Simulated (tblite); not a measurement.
C₆H₄F₃N: geometry relaxation

System: C₆H₄F₃N (4-(trifluoromethyl)pyridine).
Method: GFN2-xTB geometry optimisation, gas phase (tblite 0.8.0).

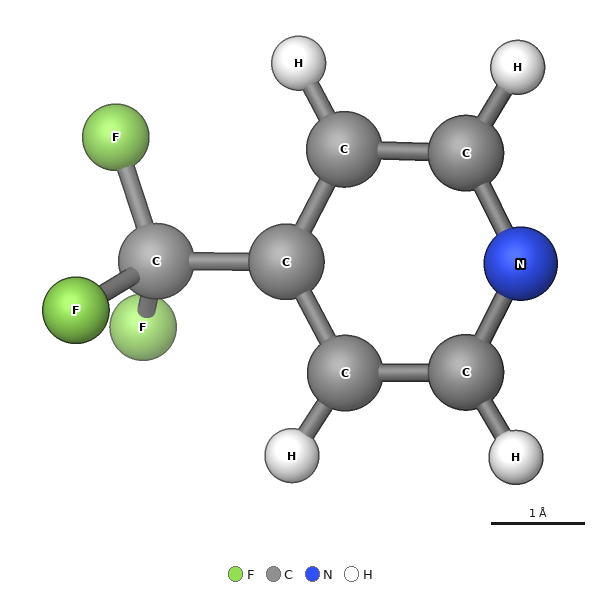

Figure 1. The starting structure (ball-and-stick view, seen at a tilt). Bond lengths as drawn: C–C 1.37 to 1.49 Å, C–F 1.38 to 1.42 Å, C–H 1.08 to 1.10 Å and C–N 1.33 to 1.36 Å.

## Results in brief

```tsv
quantity	value
outcome	converged
total energy	−870.7320 eV
hardware	1 CPU thread, shared host
peak memory	0.19 GiB
```

## Input file
```
{"job": {"kind": "relax", "xc": "GFN2-xTB", "basis": "xTB"}, "charge": 0, "multiplicity": 1}
F      2.559200     0.489100     0.953500
C      1.908200    -0.029400    -0.150300
F      2.346100    -1.382600    -0.192700
F      2.326800     0.683100    -1.267400
C      0.429000     0.002000    -0.016600
C     -0.221300     1.221700     0.049100
C     -1.585500     1.237200     0.137600
N     -2.222100     0.067900     0.154300
C     -1.611100    -1.143200     0.064900
C     -0.237700    -1.207800    -0.022600
H      0.390600     2.107400     0.042900
H     -2.146000     2.170100     0.218700
H     -2.210900    -2.064700     0.087400
H      0.273400    -2.151700    -0.103100
```

The first line tells a small driver script what to run in tblite; the rest is the geometry in Å.

Command:
```bash
OMP_NUM_THREADS=1 python <driver script> task.json out
```

## Output
```
step      E/eV     max force
  0    -870.24334    2.431
  1    -870.49655    1.404
  2    -870.61218    1.001
  3    -870.65265    0.722
  4    -870.68822    0.564
  5    -870.69948    0.502
  6    -870.71508    0.305
  7    -870.72162    0.214
  8    -870.72570    0.138
  9    -870.72752    0.109
 10    -870.72882    0.099
 11    -870.72957    0.065
 12    -870.72993    0.048
 13    -870.73015    0.047
 14    -870.73041    0.054
 15    -870.73074    0.050
 16    -870.73100    0.044
 17    -870.73116    0.040
 18    -870.73130    0.036
 19    -870.73148    0.043
 20    -870.73165    0.034
 21    -870.73177    0.021
 22    -870.73183    0.018
 23    -870.73188    0.019
 24    -870.73192    0.015
 25    -870.73194    0.013
 26    -870.73196    0.013
 27    -870.73197    0.010
```

## Trajectory as extended XYZ (Å, eV, eV/Å), 8 of the 28 frames kept, from step=0 to step=27
```
14
Properties=species:S:1:pos:R:3:forces:R:3 step=0 energy=-870.24334
F     2.5592    0.4891    0.9535   -0.5470  -0.3620  -1.4150
C     1.9082   -0.0294   -0.1503    1.4750  -0.6640   0.3130
F     2.3461   -1.3826   -0.1927   -0.1010   2.3890  -0.4380
F     2.3268    0.6831   -1.2674   -0.1100  -1.2810   1.5500
C     0.4290    0.0020   -0.0166    0.4120  -0.1680  -0.2180
C    -0.2213    1.2217    0.0491    1.1480   0.3900   0.0130
C    -1.5855    1.2372    0.1376   -0.4760  -1.3650   0.1140
N    -2.2221    0.0679    0.1543   -0.7290  -1.0360  -0.0680
C    -1.6111   -1.1432    0.0649   -0.7290   1.7790   0.2340
C    -0.2377   -1.2078   -0.0226   -0.3480  -0.2140  -0.0230
H     0.3906    2.1074    0.0429   -0.0490   0.2520  -0.0150
H    -2.1460    2.1701    0.2187   -0.0370  -0.5760  -0.0630
H    -2.2109   -2.0647    0.0874    0.0450   0.8450  -0.0180
H     0.2734   -2.1517   -0.1031    0.0470   0.0110   0.0330
14
Properties=species:S:1:pos:R:3:forces:R:3 step=4 energy=-870.68822
F     2.5591    0.4964    0.9181   -0.0430   0.0710   0.0640
C     1.9244   -0.0489   -0.1332    0.5580  -0.0740  -0.0390
F     2.3864   -1.3019   -0.2365    0.2300  -0.0180  -0.0760
F     2.3524    0.6200   -1.2144    0.1700   0.0480  -0.1390
C     0.4466   -0.0094   -0.0245   -0.0010   0.0390   0.0750
C    -0.1970    1.2143    0.0535   -0.0870   0.0070   0.0330
C    -1.5826    1.1791    0.1436    0.0060   0.0150  -0.0010
N    -2.2821    0.0557    0.1542    0.2100  -0.0310   0.0110
C    -1.6330   -1.0954    0.0745   -0.1990  -0.0010  -0.0070
C    -0.2572   -1.1984   -0.0235   -0.0720   0.0140   0.0220
H     0.3824    2.1296    0.0427   -0.2150  -0.0810   0.0200
H    -2.1428    2.1017    0.2125   -0.0980  -0.0710  -0.0080
H    -2.2195   -1.9998    0.0871   -0.2730   0.0220   0.0090
H     0.2616   -2.1439   -0.0985   -0.1870   0.0600   0.0370
14
Properties=species:S:1:pos:R:3:forces:R:3 step=8 energy=-870.72570
F     2.5642    0.5099    0.9240    0.0550  -0.0460  -0.0680
C     1.9641   -0.0527   -0.1390   -0.1250   0.0330  -0.0490
F     2.4413   -1.2981   -0.2548    0.0830   0.0400   0.0850
F     2.3905    0.6166   -1.2243    0.0540   0.0600   0.0410
C     0.4633   -0.0140   -0.0201    0.0010  -0.0130  -0.0740
C    -0.1967    1.2048    0.0590    0.0120  -0.0440  -0.0010
C    -1.5810    1.1720    0.1457   -0.0270   0.0190   0.0170
N    -2.2856    0.0564    0.1570   -0.0630  -0.0060  -0.0040
C    -1.6495   -1.0956    0.0752    0.0100  -0.0060   0.0220
C    -0.2693   -1.1898   -0.0194    0.0370  -0.0820   0.0150
H     0.3515    2.1312    0.0463    0.0070   0.0660   0.0170
H    -2.1592    2.0811    0.2100    0.0010   0.0860   0.0020
H    -2.2659   -1.9834    0.0879   -0.0230   0.0090  -0.0090
H     0.2309   -2.1395   -0.0919   -0.0230  -0.1160   0.0070
14
Properties=species:S:1:pos:R:3:forces:R:3 step=12 energy=-870.72993
F     2.5689    0.5080    0.9179   -0.0260   0.0370   0.0170
C     1.9640   -0.0506   -0.1446    0.0330   0.0050   0.0120
F     2.4559   -1.2922   -0.2478   -0.0120   0.0110  -0.0140
F     2.4003    0.6244   -1.2221   -0.0160   0.0140  -0.0020
C     0.4624   -0.0181   -0.0281    0.0050  -0.0010  -0.0100
C    -0.1979    1.2023    0.0589   -0.0100  -0.0240  -0.0180
C    -1.5838    1.1734    0.1478    0.0210   0.0030  -0.0040
N    -2.2884    0.0568    0.1568    0.0120  -0.0060   0.0020
C    -1.6509   -1.0961    0.0778    0.0020   0.0180   0.0000
C    -0.2692   -1.1970   -0.0177   -0.0170  -0.0110  -0.0150
H     0.3465    2.1342    0.0491   -0.0040  -0.0400   0.0060
H    -2.1590    2.0875    0.2102    0.0330  -0.0020   0.0080
H    -2.2738   -1.9801    0.0871    0.0090   0.0070   0.0050
H     0.2235   -2.1534   -0.0897   -0.0270  -0.0110   0.0120
14
Properties=species:S:1:pos:R:3:forces:R:3 step=15 energy=-870.73074
F     2.5663    0.5139    0.9193   -0.0310   0.0090  -0.0010
C     1.9661   -0.0485   -0.1442   -0.0420   0.0100  -0.0110
F     2.4588   -1.2891   -0.2484    0.0130   0.0100   0.0010
F     2.4007    0.6286   -1.2216   -0.0090   0.0070   0.0070
C     0.4624   -0.0212   -0.0319    0.0440  -0.0210   0.0120
C    -0.1985    1.1982    0.0559    0.0380  -0.0210  -0.0040
C    -1.5825    1.1729    0.1478   -0.0010  -0.0070  -0.0110
N    -2.2883    0.0578    0.1572   -0.0280   0.0000   0.0090
C    -1.6513   -1.0943    0.0783    0.0020  -0.0190  -0.0180
C    -0.2705   -1.1997   -0.0198    0.0160   0.0110  -0.0040
H     0.3451    2.1288    0.0507    0.0330   0.0080  -0.0060
H    -2.1529    2.0882    0.2117   -0.0040   0.0320   0.0120
H    -2.2739   -1.9774    0.0878   -0.0180  -0.0230   0.0100
H     0.2171   -2.1592   -0.0871   -0.0130   0.0050   0.0030
14
Properties=species:S:1:pos:R:3:forces:R:3 step=19 energy=-870.73148
F     2.5574    0.5208    0.9203   -0.0110   0.0010   0.0060
C     1.9645   -0.0460   -0.1452    0.0250  -0.0110   0.0060
F     2.4645   -1.2836   -0.2482    0.0220   0.0070   0.0000
F     2.3986    0.6349   -1.2201   -0.0090   0.0030  -0.0040
C     0.4640   -0.0263   -0.0341   -0.0410   0.0090  -0.0080
C    -0.1954    1.1936    0.0529   -0.0170   0.0230   0.0090
C    -1.5804    1.1723    0.1462    0.0110   0.0030   0.0100
N    -2.2894    0.0582    0.1582    0.0280   0.0060  -0.0140
C    -1.6527   -1.0949    0.0763   -0.0180   0.0040   0.0110
C    -0.2716   -1.2024   -0.0221   -0.0220  -0.0140   0.0060
H     0.3508    2.1236    0.0506    0.0160  -0.0120  -0.0130
H    -2.1455    2.0923    0.2152    0.0070  -0.0250   0.0000
H    -2.2759   -1.9786    0.0903   -0.0030   0.0050   0.0010
H     0.2099   -2.1649   -0.0847    0.0140   0.0030  -0.0090
14
Properties=species:S:1:pos:R:3:forces:R:3 step=23 energy=-870.73188
F     2.5499    0.5252    0.9220   -0.0010  -0.0010   0.0030
C     1.9640   -0.0455   -0.1454   -0.0120   0.0040  -0.0010
F     2.4730   -1.2790   -0.2481   -0.0010  -0.0010   0.0050
F     2.3959    0.6386   -1.2195   -0.0080   0.0010   0.0020
C     0.4617   -0.0293   -0.0362    0.0160  -0.0090  -0.0030
C    -0.1937    1.1927    0.0526    0.0090  -0.0130  -0.0040
C    -1.5778    1.1723    0.1468   -0.0020   0.0020   0.0020
N    -2.2882    0.0594    0.1569   -0.0070   0.0020   0.0050
C    -1.6556   -1.0956    0.0764    0.0090   0.0000   0.0040
C    -0.2747   -1.2051   -0.0224    0.0110   0.0000   0.0000
H     0.3577    2.1196    0.0479    0.0000  -0.0040  -0.0060
H    -2.1418    2.0915    0.2175   -0.0140   0.0070   0.0000
H    -2.2797   -1.9786    0.0922   -0.0100   0.0100  -0.0020
H     0.2079   -2.1671   -0.0851    0.0080   0.0010  -0.0070
14
Properties=species:S:1:pos:R:3:forces:R:3 step=27 energy=-870.73197
F     2.5480    0.5258    0.9228    0.0010   0.0020   0.0000
C     1.9635   -0.0453   -0.1453    0.0060  -0.0010   0.0030
F     2.4745   -1.2781   -0.2472   -0.0010   0.0000  -0.0010
F     2.3940    0.6398   -1.2191    0.0020   0.0000   0.0010
C     0.4621   -0.0307   -0.0368   -0.0070   0.0030   0.0060
C    -0.1931    1.1914    0.0520   -0.0060   0.0050  -0.0010
C    -1.5773    1.1727    0.1473    0.0000  -0.0010  -0.0010
N    -2.2878    0.0598    0.1576    0.0050  -0.0010   0.0080
C    -1.6553   -1.0954    0.0771   -0.0020   0.0000  -0.0020
C    -0.2743   -1.2061   -0.0224   -0.0030  -0.0030  -0.0020
H     0.3594    2.1177    0.0462   -0.0010  -0.0010  -0.0040
H    -2.1425    2.0919    0.2180    0.0040  -0.0030  -0.0010
H    -2.2816   -1.9768    0.0922   -0.0010   0.0030  -0.0010
H     0.2090   -2.1676   -0.0866    0.0000  -0.0030  -0.0030
```

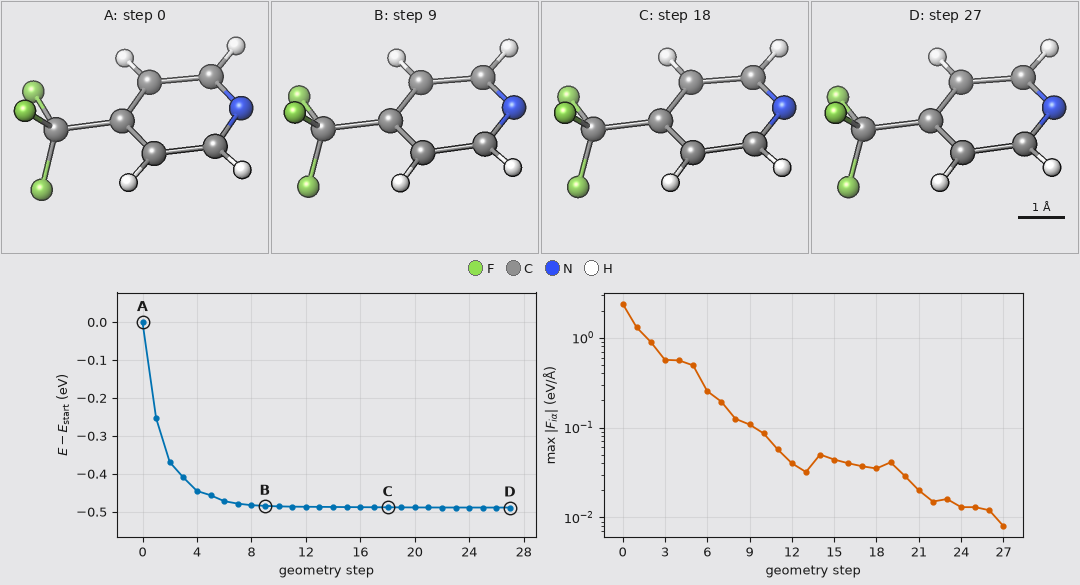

Figure 2. Frames of the relaxation (ball-and-stick view, seen at a tilt) above the curves, on which the letters mark them (steps are counted from 0).

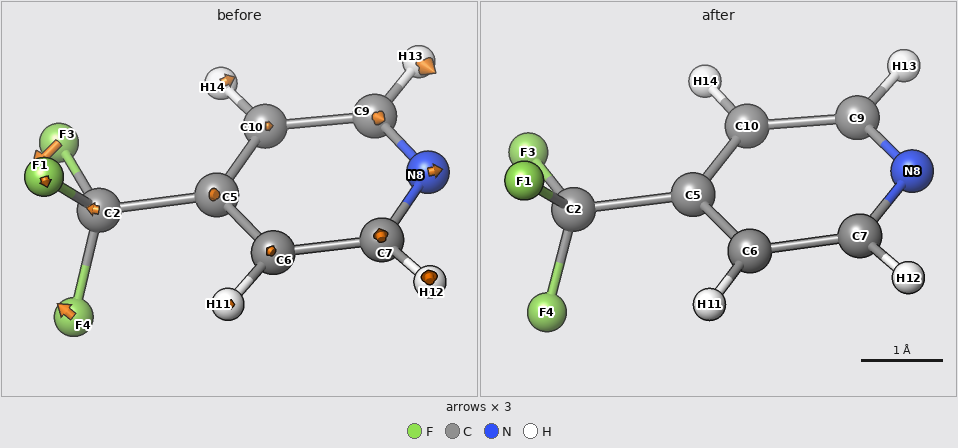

Figure 3. Before (left) and after (right) the relaxation, at one scale (ball-and-stick view, seen at a tilt). The orange arrows give the displacements, magnified 3 times. After 27 geometry steps the energy has fallen by 0.489 eV. Largest force component: 2.4 eV/Å at the start, 0.008 eV/Å at the end. The largest move after the best rigid fit is that of F3, 0.17 Å. Largest moves by element: F 0.17 Å, H 0.11 Å, N 0.07 Å, C 0.07 Å. Among the contacts that change: C2–F3 1.423 → 1.338 Å, C2–F4 1.390 → 1.345 Å, N8–C9 1.359 → 1.319 Å, F1–C2 1.382 → 1.345 Å. Among the angles that change: C7–N8–C9 124.5° → 118.7°, C6–C7–N8 117.9° → 123.3°, F3–C2–F4 111.8° → 106.6°. (Atoms are counted from 1 in the order of the input.)

The GFN2-xTB geometry optimisation behind this (14 atoms in its input) needed 0.27 s of wall time on one thread of Arm Neoverse N1. The machine was shared with other jobs.
